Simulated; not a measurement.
# Calculations on WH₆OCl₂

## 1. Relaxation

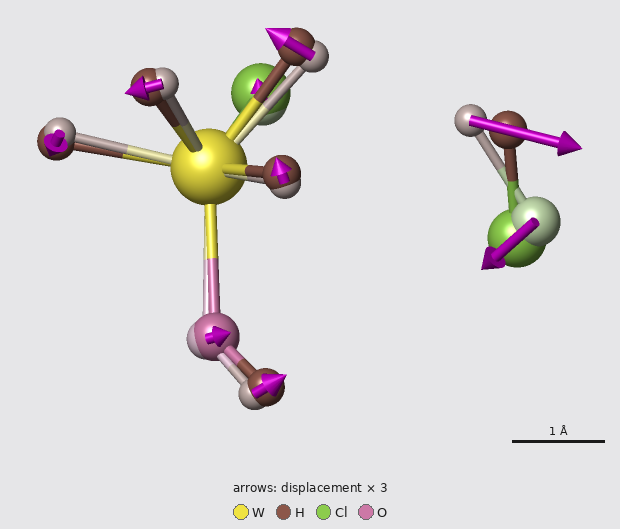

A relaxation of WH6OCl2. The starting structure is drawn faded, the final one solid; purple arrows show the displacements, 3 times their true length. The two geometries are superimposed by the best rigid fit.

Style: ball-and-stick. Shown at a tilt.

The run was meant to prepare an end point of a later path (reaction) calculation, from a guessed geometry; whether the relaxed structure still is that end point isn't judged here.

Computed with an electronic-structure code, RKS CAM-B3LYP-D4/def2-SVP.

Input file:
```yaml
crystal:
  periodic: [false, false, false]
  atoms:
    - { symbol: W, position_ang: [-0.168162, -0.400036, -0.179065] }
    - { symbol: H, position_ang: [-0.300431, 0.047046, 1.465643] }
    - { symbol: H, position_ang: [1.240614, -0.708253, 0.680591] }
    - { symbol: H, position_ang: [0.735552, 0.898116, 0.339153] }
    - { symbol: Cl, position_ang: [-2.270843, -1.178909, 0.303414] }
    - { symbol: H, position_ang: [0.667928, -1.819445, -0.524796] }
    - { symbol: O, position_ang: [-0.018008, 0.538803, -1.776441] }
    - { symbol: H, position_ang: [0.225975, 1.454219, -1.964832] }
    - { symbol: Cl, position_ang: [-1.762222, 2.644481, 0.856817] }
    - { symbol: H, position_ang: [-1.184004, 1.681177, 1.576516] }
basis:
  gaussian: { orbitals: def2-SVP }
hamiltonian:
  xc: cam_b3lyp
  dispersion: d4
relax:
  f_tol: 0.03
  max_steps: 50
```

Run as
```bash
dft run input.yaml --threads 4 --pin off --max-ram 5120MiB --backend cpu --events-out ev --progress --plain --runs-dir out
```

> What did the optimiser do to the structure, and how much energy did it gain?

H10 moves most after the best rigid fit: 0.43 Å. By element the largest moves are H 0.43 Å, Cl 0.31 Å, O 0.10 Å, W 0.03 Å. Some distances before and after: W1–H10 2.906 → 3.310 Å, W1–Cl9 3.589 → 3.447 Å, Cl9–H10 1.334 → 1.290 Å, W1–H2 1.710 → 1.681 Å. Over 9 accepted moves (10 points after the start) the energy falls by 4.97 kJ/mol. Largest force component: 0.82 eV/Å at the start, 0.018 eV/Å at the end. The line search rejected the trial step at point 3 of the run, counted from 0. The run took 28 s on 4 threads of Arm Neoverse V2 (shared host), peak memory 0.32 GiB.

## 2. Relaxation

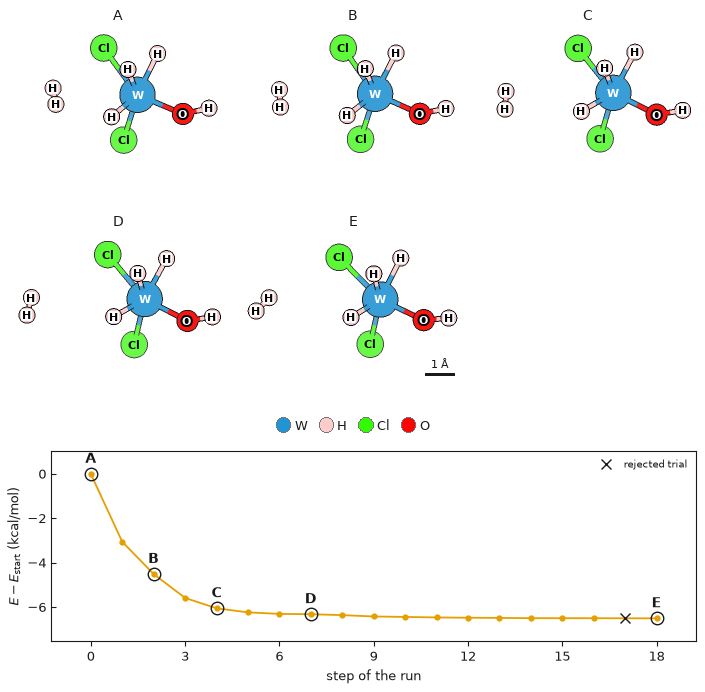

Frames of a relaxation of WH₆OCl₂, marked on the history of the run. Style: ball-and-stick. Shown at a tilt.

The run was meant to prepare an end point of a later path (reaction) calculation, from a guessed geometry; whether the relaxed structure still is that end point isn't judged here.

Theory: RKS CAM-B3LYP-D4/def2-SVP.

Input
```yaml
crystal:
  periodic: [false, false, false]
  atoms:
    - { symbol: W, position_ang: [-0.425289, 0.421297, -0.323944] }
    - { symbol: H, position_ang: [-0.46059, -0.625085, 2.411881] }
    - { symbol: H, position_ang: [1.126061, 0.737949, 0.284599] }
    - { symbol: H, position_ang: [0.528733, 1.771812, -0.64564] }
    - { symbol: Cl, position_ang: [-2.528791, -0.635147, -0.312409] }
    - { symbol: H, position_ang: [0.332042, -0.847734, 0.43733] }
    - { symbol: O, position_ang: [0.073418, -0.034806, -2.008924] }
    - { symbol: H, position_ang: [0.459609, 0.271201, -2.840813] }
    - { symbol: Cl, position_ang: [-1.227034, 2.080046, 1.157336] }
    - { symbol: H, position_ang: [-0.711757, 0.017668, 2.617583] }
basis:
  gaussian: { orbitals: def2-SVP }
hamiltonian:
  xc: cam_b3lyp
  dispersion: d4
relax:
  f_tol: 0.03
  max_steps: 50
output:
  orbitals: {}
```

Command:
```bash
dft run input.yaml --threads 4 --pin off --max-ram 5120MiB --backend cpu --events-out ev --progress --plain --runs-dir out
```

What happens along the run?

The largest move after the best rigid fit is that of H2, 1.22 Å. Largest moves by element: H 1.22 Å, Cl 0.44 Å, W 0.29 Å, O 0.21 Å. Near-neighbour distances that change, for instance: W1–H2 2.929 → 4.433 Å, W1–H10 2.983 → 3.920 Å, W1–Cl9 2.364 → 2.281 Å, H2–H10 0.720 → 0.763 Å. Among the angles between lasting bonds that change: H6–W1–Cl9 113.8° → 98.1°, O7–W1–Cl9 148.3° → 161.0°, H3–W1–Cl5 154.1° → 161.0°. Over 17 accepted moves (18 points after the start) the energy falls by 6.51 kcal/mol. The largest force component goes from 1.6 to 0.018 eV/Å. The line search rejected the trial step at point 17 of the run, counted from 0. Cost: 47 s on 4 threads of Arm Neoverse V2 (shared host), peak memory 0.32 GiB. From step 0 to 2: H2 moves most (0.38 Å), energy −4.51 kcal/mol. From step 2 to 4: H2 moves most (0.38 Å), energy −1.54 kcal/mol. From step 4 to 7: H2 moves most (0.29 Å), energy −0.27 kcal/mol. From step 7 to 18: H2 moves most (0.25 Å), energy −0.19 kcal/mol.

## 3. Path

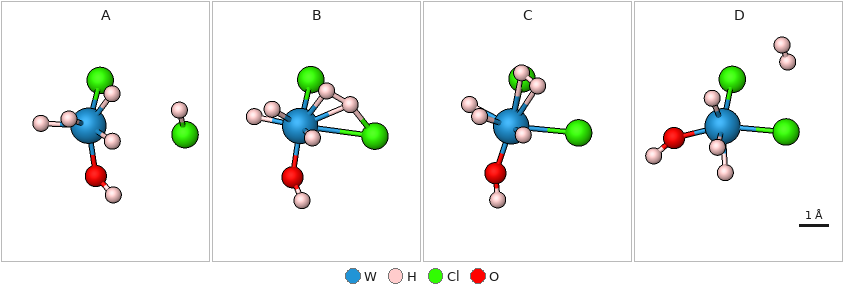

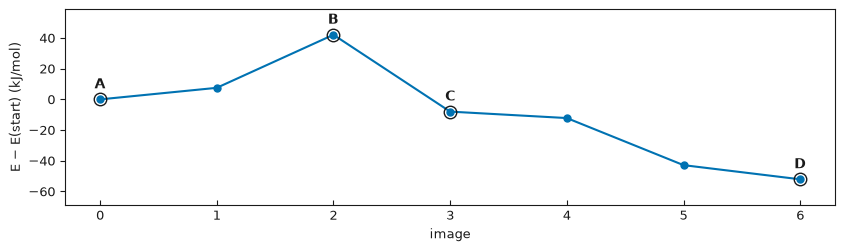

A search for the minimum-energy path of WH6OCl2, made up at the start of WH5OCl and HCl by the nudged elastic band. Images are numbered from 0 (start) to 6 (end). Frames A to D are images 0, 2, 3, 6. The picture is a ball-and-stick view, seen face on.

Theory: RKS CAM-B3LYP-D4/def2-SVP. Set-up: 5 movable images; climbing image; force threshold 0.05 eV/Å; iteration limit 60; starting path through a guess of the saddle point.

> Describe the mechanism and the energy profile.

Breaking: Cl–H (1.29 → 3.08 Å), H–W (1.68 → 4.43 Å). Forming: H–H (2.47 → 0.76 Å), Cl–W (3.45 → 2.28 Å). The highest point, image 2, lies 42.1 kJ/mol above the start and 94.2 kJ/mol above the end; the end is at −52.1 kJ/mol relative to the start. The band converged in 38 iterations. The largest component of the band force went from 7.1 to 0.039 eV/Å. The climbing image converged on the top of the path. Its vibrational analysis gives one imaginary mode (653i cm⁻¹), as a transition state must have.

Limits of the set-up: the start holds two separate molecules, 2.5 Å apart at their closest, whose relative position is a soft coordinate.

Cost: 7.7 min on 4 threads of Arm Neoverse V2, with other jobs on the host, peak memory 0.36 GiB.
